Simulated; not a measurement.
Run report: CH₇BFNSi, nudged elastic band

- system: CH₇BFNSi, SMILES NC[SiH2]BF
- method: RKS PBE0/def2-SVP

It belongs to a series of runs on one base structure; here: band between the two ends. Figures and captions count atoms from 1; the log counts them from 0 in places.

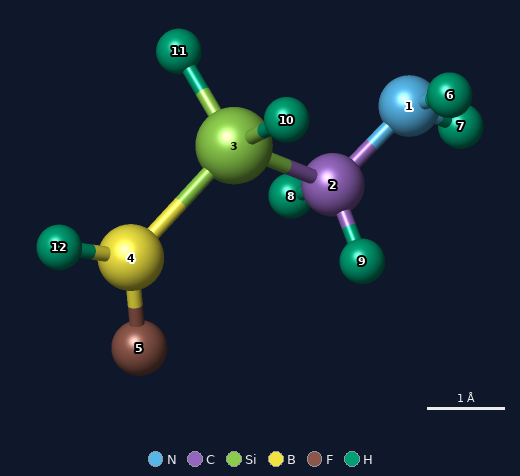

*The structure as given in the input (ball-and-stick view, seen at a tilt; atoms are numbered from 1 in the order of the input).*

Results in brief

| quantity | value |
| --- | --- |
| outcome | converged |
| highest image above the start | 0.196 eV |
| highest image above the end | 0.176 eV |
| hardware | 2 threads of Arm Neoverse V2, 24 GiB of memory available, shared host |
| wall time | 5.8 min (CPU time 11 min) |
| peak memory | 0.24 GiB |

Whether the highest image is a saddle point, and of what order, was not checked.

The input
```yaml
crystal:
  periodic: [false, false, false]
  atoms:
    - { symbol: "N", position_ang: [0.090389, 1.61174, 1.451749] }
    - { symbol: C, position_ang: [-0.463624, 0.852151, 0.345399] }
    - { symbol: Si, position_ang: [0.495072, -0.76065, 0.066408] }
    - { symbol: B, position_ang: [-0.154735, -1.802017, -1.561122] }
    - { symbol: F, position_ang: [-1.116735, -1.311798, -2.329541] }
    - { symbol: H, position_ang: [1.040531, 1.911486, 1.243003] }
    - { symbol: H, position_ang: [-0.447625, 2.4596, 1.620897] }
    - { symbol: H, position_ang: [-1.498402, 0.553744, 0.591607] }
    - { symbol: H, position_ang: [-0.535875, 1.391529, -0.625172] }
    - { symbol: H, position_ang: [1.948163, -0.438354, -0.148486] }
    - { symbol: H, position_ang: [0.425807, -1.641576, 1.276568] }
    - { symbol: H, position_ang: [0.294133, -2.881154, -1.89721] }
basis:
  gaussian: { orbitals: def2-SVP }
hamiltonian:
  xc: pbe0
neb:
  order_check: false
  images: 5
  f_tol: 0.05
  max_iterations: 60
  initial_path: idpp
  final_atoms:
    - { symbol: "N", position_ang: [-0.07332223, 1.83854459, 1.29621754] }
    - { symbol: C, position_ang: [-0.54735944, 0.93247162, 0.25948199] }
    - { symbol: Si, position_ang: [0.51165586, -0.64359291, 0.00048162] }
    - { symbol: B, position_ang: [-0.16899529, -1.85528181, -1.4945147] }
    - { symbol: F, position_ang: [-0.29241089, -1.34941071, -2.71316658] }
    - { symbol: H, position_ang: [0.87772681, 2.14386171, 1.0985541] }
    - { symbol: H, position_ang: [-0.0356424, 1.36535691, 2.19713836] }
    - { symbol: H, position_ang: [-1.58722254, 0.64035617, 0.4853879] }
    - { symbol: H, position_ang: [-0.6068706, 1.47576901, -0.69929289] }
    - { symbol: H, position_ang: [1.90867182, -0.19861336, -0.33100552] }
    - { symbol: H, position_ang: [0.58960904, -1.38659222, 1.30141974] }
    - { symbol: H, position_ang: [-0.49874115, -3.018168, -1.36660157] }
```

Launch command:
```bash
dft run input.yaml --threads 2 --pin off --max-ram 3072MiB --backend cpu --events-out ev --progress --plain --runs-dir out
```

Log
```
Engine: dft, aarch64-unknown-linux-gnu
Functional definition: PBE0
  parameter a = 0.25
  parameter kappa = 0.804
  parameter beta = 0.06672455060314922
  exchange = (1 - a)*pbe_x(kappa = kappa, mu = beta*pi^2/3) + a*exact_x
  correlation = pbe_c(beta = beta)
1191 factors; integrals over basis functions are off by at most 3.4e-4 eV
mean field evaluation 1: about -13889.9517 eV, gradient 5.0e1 eV
mean field evaluation 2: about -13885.0696 eV, gradient 6.8e1 eV
mean field evaluation 4: about -13895.3337 eV, gradient 2.3e0 eV
mean field evaluation 8: about -13895.3783 eV, gradient 5.2e-2 eV
mean field evaluation 16: about -13895.3783 eV, gradient 9.6e-6 eV
mean field -13895.37826252 eV, -510.6457325220 hartree, gradient 9.6e-6 eV, S^2 0.000000; 0 other end points of the search recorded, 0 dependent functions left out
the calculation of the forces begins
reference -13895.37829200 eV, -510.6457336053 hartree; 24, 24 occupied and 85, 85 virtual orbitals, 1191 factors
1191 factors; integrals over basis functions are off by at most 7.5e-4 eV
mean field evaluation 32: about -13895.3580 eV, gradient 2.1e-5 eV
mean field -13895.35802234 eV, -510.6449887089 hartree, gradient 2.1e-5 eV, S^2 0.000000; 0 other end points of the search recorded, 0 dependent functions left out
[... from here on the field's lines of each further geometry are left out, up to the last ...]
NEB iter   1: max|band force component| = 1.111e0 eV/Å  barrier→ = 0.2807 eV  barrier← = 0.2605 eV  Δτ_max = 0.0691 Å  (192 SCF iters)
NEB iter   2: max|band force component| = 4.315e-1 eV/Å  barrier→ = 0.2246 eV  barrier← = 0.2044 eV  CI = image 3  Δτ_max = 0.1966 Å  (144 SCF iters)
NEB iter   3: max|band force component| = 1.826e0 eV/Å  barrier→ = 0.3118 eV  barrier← = 0.2916 eV  CI = image 4  Δτ_max = 0.1003 Å  (159 SCF iters)
NEB iter   4: max|band force component| = 1.131e0 eV/Å  barrier→ = 0.2133 eV  barrier← = 0.1930 eV  CI = image 3  Δτ_max = 0.1108 Å  (146 SCF iters)
NEB iter   5: max|band force component| = 1.511e-1 eV/Å  barrier→ = 0.2113 eV  barrier← = 0.1911 eV  CI = image 3  Δτ_max = 0.0248 Å  (150 SCF iters)
NEB iter   6: max|band force component| = 9.357e-2 eV/Å  barrier→ = 0.2093 eV  barrier← = 0.1891 eV  CI = image 3  Δτ_max = 0.0517 Å  (143 SCF iters)
NEB iter   7: max|band force component| = 5.944e-2 eV/Å  barrier→ = 0.2070 eV  barrier← = 0.1868 eV  CI = image 3  Δτ_max = 0.0249 Å  (148 SCF iters)
NEB iter   8: max|band force component| = 6.325e-2 eV/Å  barrier→ = 0.2060 eV  barrier← = 0.1858 eV  CI = image 3  Δτ_max = 0.0125 Å  (144 SCF iters)
NEB iter   9: max|band force component| = 6.160e-2 eV/Å  barrier→ = 0.2055 eV  barrier← = 0.1853 eV  CI = image 3  Δτ_max = 0.0125 Å  (132 SCF iters)
NEB iter  10: max|band force component| = 7.756e-2 eV/Å  barrier→ = 0.2049 eV  barrier← = 0.1847 eV  CI = image 3  Δτ_max = 0.0062 Å  (142 SCF iters)
NEB iter  11: max|band force component| = 5.865e-2 eV/Å  barrier→ = 0.2046 eV  barrier← = 0.1844 eV  CI = image 3  Δτ_max = 0.0062 Å  (118 SCF iters)
NEB iter  12: max|band force component| = 5.742e-2 eV/Å  barrier→ = 0.2044 eV  barrier← = 0.1841 eV  CI = image 3  Δτ_max = 0.0125 Å  (117 SCF iters)
NEB iter  13: max|band force component| = 5.052e-2 eV/Å  barrier→ = 0.2038 eV  barrier← = 0.1836 eV  CI = image 3  Δτ_max = 0.0125 Å  (119 SCF iters)
NEB iter  14: max|band force component| = 4.629e-2 eV/Å  barrier→ = 0.2033 eV  barrier← = 0.1830 eV  CI = image 3  Δτ_max = 0.0249 Å  (129 SCF iters)
NEB iter  15: max|band force component| = 8.059e-2 eV/Å  barrier→ = 0.2022 eV  barrier← = 0.1819 eV  CI = image 3  Δτ_max = 0.0499 Å  (30 SCF iters)
NEB iter  16: max|band force component| = 2.880e-2 eV/Å  barrier→ = 0.2012 eV  barrier← = 0.1809 eV  CI = image 3  Δτ_max = 0.0319 Å  (145 SCF iters)
NEB iter  17: max|band force component| = 9.909e-2 eV/Å  barrier→ = 0.2002 eV  barrier← = 0.1799 eV  CI = image 3  Δτ_max = 0.0667 Å  (28 SCF iters)
NEB iter  18: max|band force component| = 4.472e-2 eV/Å  barrier→ = 0.1993 eV  barrier← = 0.1791 eV  CI = image 3  Δτ_max = 0.0662 Å  (145 SCF iters)
NEB iter  19: max|band force component| = 1.495e-1 eV/Å  barrier→ = 0.2000 eV  barrier← = 0.1798 eV  CI = image 3  Δτ_max = 0.0331 Å  (29 SCF iters)
NEB iter  20: max|band force component| = 5.470e-2 eV/Å  barrier→ = 0.1979 eV  barrier← = 0.1777 eV  CI = image 3  Δτ_max = 0.0331 Å  (148 SCF iters)
NEB iter  21: max|band force component| = 6.417e-2 eV/Å  barrier→ = 0.1974 eV  barrier← = 0.1772 eV  CI = image 3  Δτ_max = 0.0166 Å  (148 SCF iters)
NEB iter  22: max|band force component| = 7.271e-2 eV/Å  barrier→ = 0.1972 eV  barrier← = 0.1770 eV  CI = image 3  Δτ_max = 0.0083 Å  (144 SCF iters)
NEB iter  23: max|band force component| = 7.637e-2 eV/Å  barrier→ = 0.1971 eV  barrier← = 0.1769 eV  CI = image 3  Δτ_max = 0.0041 Å  (121 SCF iters)
NEB iter  24: max|band force component| = 5.927e-2 eV/Å  barrier→ = 0.1971 eV  barrier← = 0.1768 eV  CI = image 3  Δτ_max = 0.0083 Å  (115 SCF iters)
NEB iter  25: max|band force component| = 5.891e-2 eV/Å  barrier→ = 0.1970 eV  barrier← = 0.1768 eV  CI = image 3  Δτ_max = 0.0166 Å  (120 SCF iters)
NEB iter  26: max|band force component| = 6.209e-2 eV/Å  barrier→ = 0.1968 eV  barrier← = 0.1766 eV  CI = image 3  Δτ_max = 0.0331 Å  (138 SCF iters)
NEB iter  27: max|band force component| = 3.364e-2 eV/Å  barrier→ = 0.1967 eV  barrier← = 0.1765 eV  CI = image 3  Δτ_max = 0.0193 Å  (143 SCF iters)
NEB iter  28: max|band force component| = 7.047e-2 eV/Å  barrier→ = 0.1966 eV  barrier← = 0.1763 eV  CI = image 3  Δτ_max = 0.0661 Å  (30 SCF iters)
NEB iter  29: max|band force component| = 2.376e-1 eV/Å  barrier→ = 0.1966 eV  barrier← = 0.1764 eV  CI = image 3  Δτ_max = 0.0332 Å  (141 SCF iters)
NEB iter  30: max|band force component| = 5.886e-2 eV/Å  barrier→ = 0.1967 eV  barrier← = 0.1765 eV  CI = image 3  Δτ_max = 0.0659 Å  (123 SCF iters)
NEB iter  31: max|band force component| = 5.596e-1 eV/Å  barrier→ = 0.1963 eV  barrier← = 0.1761 eV  CI = image 3  Δτ_max = 0.0328 Å  (140 SCF iters)
NEB iter  32: max|band force component| = 3.393e-1 eV/Å  barrier→ = 0.1963 eV  barrier← = 0.1761 eV  CI = image 3  Δτ_max = 0.0658 Å  (129 SCF iters)
NEB iter  33: max|band force component| = 8.930e-2 eV/Å  barrier→ = 0.1963 eV  barrier← = 0.1761 eV  CI = image 3  Δτ_max = 0.0487 Å  (129 SCF iters)
the calculation of the forces begins
reference -13895.36332589 eV, -510.6451836110 hartree; 24, 24 occupied and 85, 85 virtual orbitals, 1191 factors
1191 factors; integrals over basis functions are off by at most 3.4e-4 eV
mean field evaluation 1184: about -13895.1199 eV, gradient 4.1e0 eV
mean field -13895.18196206 eV, -510.6385186131 hartree, gradient 5.8e-6 eV, S^2 0.000000; 1 other end points of the search recorded, 0 dependent functions left out
the calculation of the forces begins
reference -13895.18199069 eV, -510.6385196651 hartree; 24, 24 occupied and 85, 85 virtual orbitals, 1191 factors
NEB iter  34: max|band force component| = 4.557e-2 eV/Å  barrier→ = 0.1963 eV  barrier← = 0.1761 eV  CI = image 3  Δτ_max = 0.0000 Å  (260 SCF iters)
```

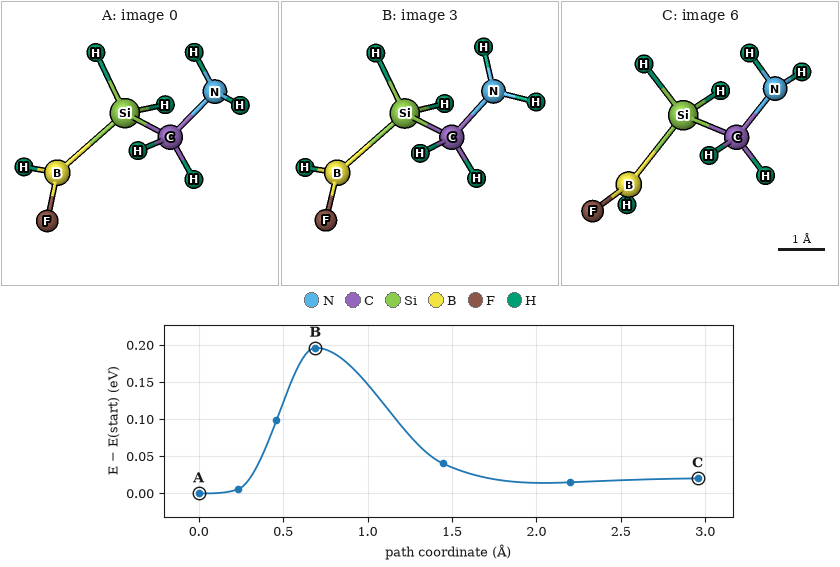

*Images of the last band (counted from 0; ball-and-stick, seen at a tilt) above the energy along the path; the line is a cubic interpolation that uses the forces.*

The highest image is number 3, 0.196 eV above the start and 0.176 eV above the end (the climbing image); the end lies 0.020 eV above the start. The path is 2.95 Å long. The band converged in 34 iterations.

```
Total energy: -13895.18199069 eV, -510.6385196651 hartree
Atom 0 at     0.067344     1.779586     1.231558 Å, force    -0.000472    -0.001509    -0.005492 eV/Å
Atom 1 at    -0.486291     0.912125     0.239739 Å, force     0.000654    -0.000121     0.001047 eV/Å
Atom 2 at     0.494262    -0.702263     0.043220 Å, force     0.000776     0.000639    -0.000430 eV/Å
Atom 3 at    -0.109546    -1.859650    -1.522770 Å, force    -0.001606     0.000411     0.000106 eV/Å
Atom 4 at    -1.034213    -1.420055    -2.363440 Å, force     0.000308    -0.000026     0.000499 eV/Å
Atom 5 at     1.059068     1.814776     1.398833 Å, force    -0.000245     0.000301     0.003260 eV/Å
Atom 6 at    -0.524521     2.283294     1.870248 Å, force     0.001123     0.001569     0.000874 eV/Å
Atom 7 at    -1.508094     0.602547     0.526798 Å, force    -0.000573    -0.001453    -0.000127 eV/Å
Atom 8 at    -0.602089     1.375104    -0.766865 Å, force    -0.000262     0.000285     0.000210 eV/Å
Atom 9 at     1.943535    -0.363154    -0.175121 Å, force    -0.000262    -0.000168     0.000140 eV/Å
Atom 10 at     0.443152    -1.509830     1.306964 Å, force    -0.000110    -0.000179     0.000273 eV/Å
Atom 11 at     0.334491    -2.967779    -1.755065 Å, force     0.000669     0.000249    -0.000360 eV/Å
Dipole moment:    -0.017562     0.101389     0.180331 e Å
this run last wrote the band of iteration 34 to [file]; this run last wrote the band within `neb.f_tol` of iteration 27 to [file]
```

The last band as extended XYZ (Å, eV, eV/Å)
```
12
Properties=species:S:1:pos:R:3:forces:R:3 image=0 energy=-13895.37826
N     0.0904    1.6117    1.4517   -0.0001  -0.0006  -0.0006
C    -0.4636    0.8522    0.3454   -0.0007   0.0028   0.0034
Si    0.4951   -0.7607    0.0664    0.0038  -0.0012   0.0011
B    -0.1547   -1.8020   -1.5611   -0.0023   0.0007  -0.0040
F    -1.1167   -1.3118   -2.3295    0.0039  -0.0027   0.0039
H     1.0405    1.9115    1.2430   -0.0002  -0.0002   0.0001
H    -0.4476    2.4596    1.6209   -0.0008  -0.0003  -0.0003
H    -1.4984    0.5537    0.5916   -0.0005   0.0001  -0.0010
H    -0.5359    1.3915   -0.6252    0.0000   0.0009  -0.0015
H     1.9482   -0.4384   -0.1485   -0.0006  -0.0006  -0.0013
H     0.4258   -1.6416    1.2766   -0.0007  -0.0009  -0.0004
H     0.2941   -2.8812   -1.8972   -0.0018   0.0019   0.0006
12
Properties=species:S:1:pos:R:3:forces:R:3 image=1 energy=-13895.37295
N     0.0817    1.5797    1.4639   -0.0060  -0.0224   0.0409
C    -0.4679    0.8813    0.3166    0.0030  -0.0103   0.0219
Si    0.4903   -0.7312    0.0332    0.0051  -0.0080   0.0009
B    -0.1467   -1.8338   -1.5575   -0.0031   0.0016  -0.0006
F    -1.0777   -1.3705   -2.3784   -0.0039   0.0039  -0.0020
H     1.0321    1.8966    1.2868   -0.0204   0.0217  -0.0267
H    -0.4677    2.3985    1.7142    0.0027   0.0315  -0.0537
H    -1.5086    0.5864    0.5392   -0.0027  -0.0087   0.0015
H    -0.5215    1.4561   -0.6351    0.0209   0.0111   0.0324
H     1.9392   -0.3996   -0.1979    0.0012  -0.0067   0.0002
H     0.4363   -1.5791    1.2668    0.0018  -0.0187  -0.0059
H     0.2876   -2.9398   -1.8176    0.0014   0.0049  -0.0089
12
Properties=species:S:1:pos:R:3:forces:R:3 image=2 energy=-13895.27967
N     0.0783    1.6362    1.3665   -0.0249  -0.3804   0.3388
C    -0.4784    0.9040    0.2643    0.0024  -0.0249   0.0412
Si    0.4893   -0.7115    0.0324    0.0031  -0.0146  -0.0094
B    -0.1286   -1.8458   -1.5426    0.0009  -0.0010  -0.0101
F    -1.0547   -1.3918   -2.3747   -0.0028  -0.0043  -0.0057
H     1.0642    1.8547    1.3469   -0.0377   0.1754  -0.1834
H    -0.4924    2.3350    1.8203    0.0243   0.1884  -0.2067
H    -1.5079    0.6001    0.5249   -0.0185  -0.0284  -0.0357
H    -0.5707    1.4251   -0.7179    0.0646   0.1086   0.0961
H     1.9397   -0.3770   -0.1869   -0.0023  -0.0019  -0.0050
H     0.4326   -1.5292    1.2873   -0.0093  -0.0125  -0.0113
H     0.3056   -2.9552   -1.7865    0.0001  -0.0043  -0.0089
12
Properties=species:S:1:pos:R:3:forces:R:3 image=3 energy=-13895.18196
N     0.0673    1.7796    1.2316   -0.0005  -0.0015  -0.0055
C    -0.4863    0.9121    0.2397    0.0007  -0.0001   0.0010
Si    0.4943   -0.7023    0.0432    0.0008   0.0006  -0.0004
B    -0.1095   -1.8597   -1.5228   -0.0016   0.0004   0.0001
F    -1.0342   -1.4201   -2.3634    0.0003   0.0000   0.0005
H     1.0591    1.8148    1.3988   -0.0002   0.0003   0.0033
H    -0.5245    2.2833    1.8702    0.0011   0.0016   0.0009
H    -1.5081    0.6025    0.5268   -0.0006  -0.0015  -0.0001
H    -0.6021    1.3751   -0.7669   -0.0003   0.0003   0.0002
H     1.9435   -0.3632   -0.1751   -0.0003  -0.0002   0.0001
H     0.4432   -1.5098    1.3070   -0.0001  -0.0002   0.0003
H     0.3345   -2.9678   -1.7551    0.0007   0.0002  -0.0004
12
Properties=species:S:1:pos:R:3:forces:R:3 image=4 energy=-13895.33783
N    -0.0404    1.9514    1.1433    0.0216   0.0586  -0.0425
C    -0.5065    0.9537    0.1896   -0.0195  -0.0129  -0.0004
Si    0.4713   -0.6805    0.0833   -0.0289   0.0293   0.0169
B    -0.0821   -1.8808   -1.4709   -0.0252  -0.0060   0.0088
F    -0.9886   -1.4578   -2.3397    0.0184  -0.0118   0.0079
H     0.9765    1.9909    1.1784   -0.0337   0.0230  -0.0200
H    -0.3580    1.7439    2.0850    0.0279  -0.1110   0.0542
H    -1.5627    0.7189    0.4038   -0.0105   0.0099  -0.0139
H    -0.5261    1.3878   -0.8273    0.0214   0.0148  -0.0108
H     1.9227   -0.3416   -0.1046    0.0409   0.0004  -0.0008
H     0.3945   -1.4534    1.3692   -0.0121   0.0110   0.0061
H     0.3765   -2.9877   -1.6760   -0.0003  -0.0052  -0.0054
12
Properties=species:S:1:pos:R:3:forces:R:3 image=5 energy=-13895.36330
N    -0.1348    1.8980    1.2235    0.0007   0.0008  -0.0040
C    -0.5506    0.9641    0.1839    0.0012   0.0005   0.0026
Si    0.4738   -0.6428    0.0585   -0.0002  -0.0009  -0.0009
B    -0.0660   -1.9166   -1.4424   -0.0043   0.0026   0.0031
F    -0.6332   -1.4309   -2.5367   -0.0042  -0.0009   0.0018
H     0.8327    2.1827    1.0811    0.0019  -0.0020   0.0025
H    -0.1628    1.4509    2.1384   -0.0028   0.0022  -0.0013
H    -1.6126    0.7046    0.3372    0.0009   0.0005   0.0007
H    -0.5267    1.4752   -0.7940   -0.0003  -0.0009  -0.0015
H     1.9125   -0.2663   -0.1722    0.0010  -0.0006   0.0018
H     0.4382   -1.3547    1.3798   -0.0012  -0.0011  -0.0006
H     0.1068   -3.1197   -1.4229    0.0073  -0.0002  -0.0041
12
Properties=species:S:1:pos:R:3:forces:R:3 image=6 energy=-13895.35802
N    -0.1715    1.7991    1.3413   -0.0078  -0.0011  -0.0042
C    -0.5937    0.8980    0.2781    0.0000   0.0019   0.0007
Si    0.5418   -0.6184   -0.0112   -0.0012  -0.0028  -0.0007
B    -0.0687   -1.8228   -1.5419    0.0011   0.0022   0.0032
F    -0.2072   -1.2926   -2.7485   -0.0012  -0.0014  -0.0015
H     0.7652    2.1545    1.1596    0.0089   0.0038  -0.0013
H    -0.1178    1.3055    2.2304   -0.0001  -0.0022   0.0056
H    -1.6199    0.5508    0.4876   -0.0002  -0.0003   0.0006
H    -0.6721    1.4621   -0.6672   -0.0009   0.0001  -0.0011
H     1.9182   -0.0987   -0.3193    0.0004  -0.0004   0.0001
H     0.6458   -1.3897    1.2713   -0.0003  -0.0003   0.0004
H    -0.3430   -3.0031   -1.4460    0.0014   0.0003  -0.0019
```
